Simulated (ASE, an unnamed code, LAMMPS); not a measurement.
# Localised basis functions on (7,0) carbon nanotube in a second wall (184 atoms), part 2 of 2

Wanted: errors and times of a linear-scaling basis for (7,0) carbon nanotube in a second wall (184 atoms). A setting counts as converged where the r.m.s. difference of forces stays under 1 % of the r.m.s. force.

unnamed code; Kohn-Sham DFT, r2SCAN+D4, PAW (set soft_2), plane waves.

The cell: 184 C. Beside vacuum, support functions can miss their usual error bounds without a warning. Only the Γ point is sampled, in a cell whose periodic width is 8 Å.

So far. Step 3 (Plane-wave single point): Löwdin charges run from +0.03 to +0.04 e, about a mean that is the spilled charge alone. Within 0.4 eV of the Fermi level the largest share is C p (98 % of the projected weight).

### Step 4. Distances and neighbours

Bonds and neighbours are counted at the geometry of the runs.

Normalised to the volume that the atoms fill. Pair distribution function in bins of 0.2 Å:

```
r (Å)  total
 1.30   4.13
 1.50   1.69
 1.70   0.00
 1.90   0.00
 2.10   0.00
 2.30   0.00
 2.50   3.82
 2.70   1.46
 2.90   0.00
 3.10   0.00
 3.30   0.00
 3.50   0.64
 3.70   1.93
 3.90   0.30
 4.10   1.94
 4.30   0.44
 4.50   0.58
 4.70   0.53
 4.90   1.32
 5.10   0.99
 5.30   0.28
 5.50   0.99
 5.70   0.41
 5.90   0.60
 6.10   0.92
 6.30   1.16
 6.50   0.31
 6.70   0.30
```

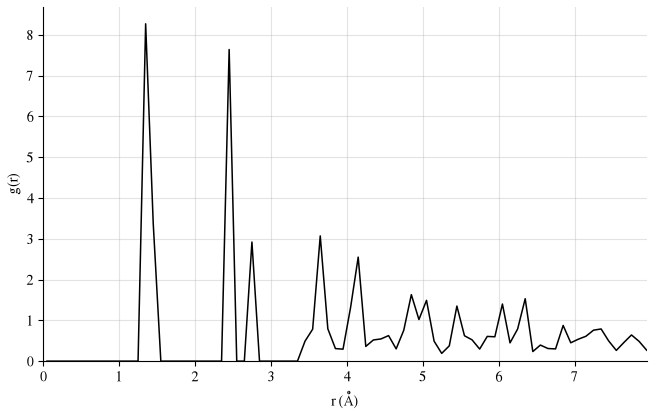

Pair distribution functions.

Bonds by pair of elements; cutoffs follow the first minimum of g(r), held within bounds set by covalent radii, and pairs that aren't listed don't count as bonded:

```
pair A-B  cutoff (Å)  bonds  mean length (Å)  spread (Å)  shortest (Å)  B about A  A about B
     C-C        1.82    276             1.40       0.006          1.40          3          3
```

How many atoms have how many bonded neighbours:

```
element  mean    3
      C     3  184
```

Bond angles, per cent of each kind in bins of 5°:

```
angle (°)  C-C-C
  115–120  100.0
```

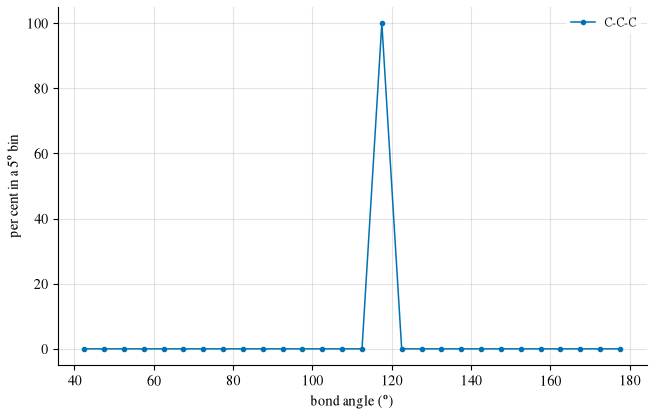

Distributions of the most common bond angles.

Bond angles (no mean is given where the spread exceeds 20°):

```
angle  count  mean (°)  spread (°)
C-C-C    552       119         0.8
```

With the cutoffs above, all C atoms have 3 bonded neighbours. The C-C-C angle averages 119° with a spread of 0.8°.

A closer look about C59, which bears the longest force: 13 atoms, nearest first, numbered in the order of the input, with positions taken from that point.

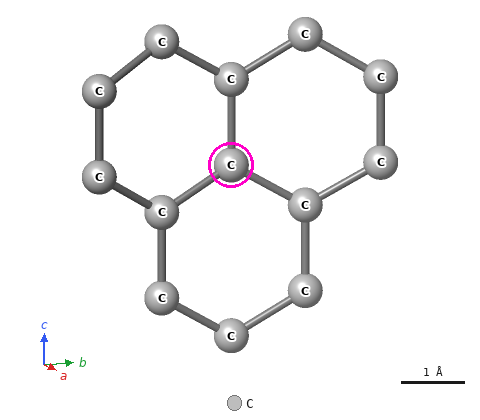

The atoms of the table, within 2.8 Å (arrows a, b, c point along x, y, z); some may hide others; the central atom is ringed.

```
atom     x      y      z  distance (Å)  bonds  Löwdin charge (e)     Fx     Fy  Fz (eV/Å)
 C59  0.00   0.00   0.00          0.00      3               0.04  -0.11   0.00      -0.76
 C62  0.00   0.00   1.40          1.40      3               0.04  -0.11   0.00       0.76
 C56  0.12   1.21  -0.69          1.40      3               0.04  -0.12   0.02       0.74
 C60  0.12  -1.21  -0.69          1.40      3               0.04  -0.12  -0.02       0.74
 C55  0.47   2.37   0.00          2.42      3               0.04  -0.11   0.04      -0.74
 C63  0.47  -2.37   0.00          2.42      3               0.04  -0.11  -0.04      -0.74
 C61  0.12   1.21   2.09          2.42      3               0.04  -0.12   0.02      -0.74
 C65  0.12  -1.21   2.09          2.42      3               0.04  -0.12  -0.02      -0.74
C153  0.12   1.21  -2.09          2.42      3               0.04  -0.12   0.02      -0.74
C157  0.12  -1.21  -2.09          2.42      3               0.04  -0.12  -0.02      -0.74
C154  0.00   0.00  -2.79          2.79      3               0.04  -0.11   0.00       0.76
 C58  0.47   2.37   1.40          2.79      3               0.04  -0.11   0.04       0.74
 C66  0.47  -2.37   1.40          2.79      3               0.04  -0.11  -0.04       0.74
```

The column of bonds counts only the pairs C-C within 1.82 Å; other neighbours, such as metal atoms beside each other in a compound, aren't counted, and periodic images can show an atom twice.

### Step 5. Support functions medium

The cell is solved in localised support functions.

This step: Kohn-Sham DFT, r2SCAN+D4, PAW (set soft_2), localised support functions (medium) (unnamed code).

Contents of input.yaml:

```yaml
crystal:
  lattice:
    - [22.52868, 0.0, 0.0]
    - [0.0, 22.52868, 0.0]
    - [0.0, 0.0, 8.36276]
  atoms:
    [... the 184 atom lines of step 3 ...]
kpoints:
  mp_grid: { grid: [1, 1, 1] }
hamiltonian:
  xc: r2scan
  dispersion: d4
scf:
  occupations: { method: gaussian, width: 0.025 }
  eigensolver: { kind: { support_functions: { accuracy: medium } } }
  mixing: { beta: 0.2 }
  max_iter: 150
output:
  forces: true
  eigenvalues: true
```

Started as:

```console
dft run input.yaml --threads 8 --pin off --max-ram 15872MiB --backend cpu --events-out ev --progress --plain --runs-dir out
```

Log:

```text
Warning: scf.eigensolver.kind.support_functions: disabling space-group detection — the functions' gradient is summed over unrotated k-points, so no spatial operation reduces the k-mesh or symmetrises the density; time reversal is kept, so that k and −k are solved as one point where they differ and the mesh holds both, and exact exchange and, on two spinor components, a DFT+U term hold to it where the run has them: [...]
settings of this run that can trade accuracy for cost: scf.eigensolver.kind.support_functions [...]
[...]
Crystal: 184 atoms, lattice volume = 4244.447 Å³
Basis set: ecut = 500 eV, 107703 PW (Γ), exchange–correlation on 540×540×192 points (27 copies of the dense FFT grid, shifted against one another)
Bands: 442, of which v1, the nominal top of the filled ones, is band 368 counted from 1 (367 counted from 0)
Symmetry: 1 space group operations
k-points: 1
[...]
SCF iter   1: F=—  HF=-46297.927265 eV  |F-HF|=—  |Δ(HF+E_count)|=         —  Δρ=6.89e-2  dr2=2.01e2  dr2_τ=5.98e1  ethr=1.00e-1
[...]
SCF iter  16: F=-46279.482617 eV  HF=-46279.482600 eV  |F-HF|=1.77e-5  |Δ(HF+E_count)|=   1.51e-4  Δρ=7.70e-6  dr2=2.20e-6  dr2_τ=1.99e-8  ethr=6.53e-10
SCF 1 converged in 16 iterations: F = -46279.484646 eV  dr2 = 2.20e-6
[...]
SCF converged after 16 iterations
Stability not checked: this state was not tested for a lower state beside it, because the mixer in use, unlike msr1, does not test its closes by its own steps (another_mixer; see scf.mixing.algorithm and scf.lower_state_search)
Free energy (F): -46279.484646 eV
[...]
Internal energy: -46279.471151 eV  (E = F + TS)
E sigma→0 (E₀):  -46279.477898 eV
Entropy (-TS):   -0.013495 eV (-0.073 meV/atom)
Fermi energy:    -0.142631 eV
[...]
--- Forces (eV/Å), atoms counted from 1 ---
  atom   1  C     -0.01231135    -0.00002203    -0.26174293
  atom   2  C     -0.00946176    -0.00320550     0.26355841
  atom   3  C     -0.00729169    -0.00841737    -0.26363201
  atom   4  C     -0.00269310    -0.01225337     0.26257631
  atom   5  C     -0.00946946    -0.00318533    -0.26349422
  atom   6  C     -0.00730049    -0.00835531     0.26364162
  atom   7  C      0.00290375    -0.00945770    -0.26398234
  atom   8  C      0.00629146    -0.01000265     0.26328116
  atom   9  C     -0.00267188    -0.01229660    -0.26249883
  atom  10  C      0.00290263    -0.00944361     0.26393492
  atom  11  C      0.01174285    -0.00273245    -0.26249238
  atom  12  C      0.00928758    -0.00002926     0.26338136
  atom  13  C      0.00629447    -0.01004589    -0.26319145
  atom  14  C      0.01172681    -0.00271685     0.26252012
[...]
atom 183  C      0.12239378    -0.02195738    -0.74136487
  atom 184  C      0.10971924    -0.00014432     0.73711171
  max |Σ_I F_I| component: 3.87e-3 eV/Å
--- Band table (eV) ---
[...]
```

Run time: 5.3 min. Hardware: 8 threads of Arm Neoverse V2, shared host; peak memory 12 GiB.

The program notes that the band table was not solved further than the SCF left it and it switched symmetry off.

Keys that differ from the reference: support_functions.accuracy = "medium", scf.max_iter = 150 and scf.mixing.beta = 0.2.

Forces differ from the reference by 1.1 meV/Å r.m.s., 0.31 % of their size, within a tolerance of 1 %; the energy by -3.1 meV/atom. It took 5.3 min and 16 cycles; the reference's time can't be set against it, since the two runs asked for unlike analyses.

### Step 6. What each setting buys

Each row is set against the plane-wave reference (Kohn-Sham DFT, r2SCAN+D4, PAW (set soft_2), plane waves; r.m.s. force component 0.372 eV/Å). Energies are set beside the reference only for runs with its functional, potentials and electron count. Times are for 8 threads of Arm Neoverse V2, shared host. The reference's time includes the DOS and grids, which some other runs skip.

```
                     run  Δ force, r.m.s. (meV/Å)  share of r.m.s. force (%)  Δ energy (meV/atom)  cycles     time  host memory (GiB)
               reference                        -                          -                    -      11  1.8 min                 13
support functions medium                     1.14                      0.307                -3.12      16  5.3 min                 12
```

### Step 7. Results

- free energy per atom: -251.5158 eV/atom
- r.m.s. force component: 0.3723 eV/Å
- wall time of the 2 DFT runs: 7 min

**Reading.** Against plane waves at 500 eV, the forces differ by 1.1 meV/Å (0.31 %) with support functions medium. At 184 atoms the run with support functions medium takes roughly 3.0 times the time of plane waves (whose run also made extra analyses, so the like-for-like ratio is larger), in 16 SCF cycles against 11. Differences between support functions and plane waves include what basis error the plane-wave run still has.

3 levels are partly filled by over 2 % (at Γ alone), and the list of levels jumps by 0.53 eV between +0.05 and +0.58 eV: the Fermi level sits among few, sparse states, as at a band edge, among defect levels or in a metal whose levels bunch into shells on a coarse mesh. With the cutoffs above, all C atoms have 3 bonded neighbours.

Caveats: The geometry was minimised with a classical potential and isn't relaxed at this level: its force components are 0.37 eV/Å r.m.s.

[Logs are printed without paths, hosts, clocks, repeated set-up lines and the standing remarks that a program may print on its own settings, such as how far it seeks lower states.]

[Hosts, paths, dates, database ids (printed as entryN), source tags and the programs' standing remarks are cut or masked in the printed files.]
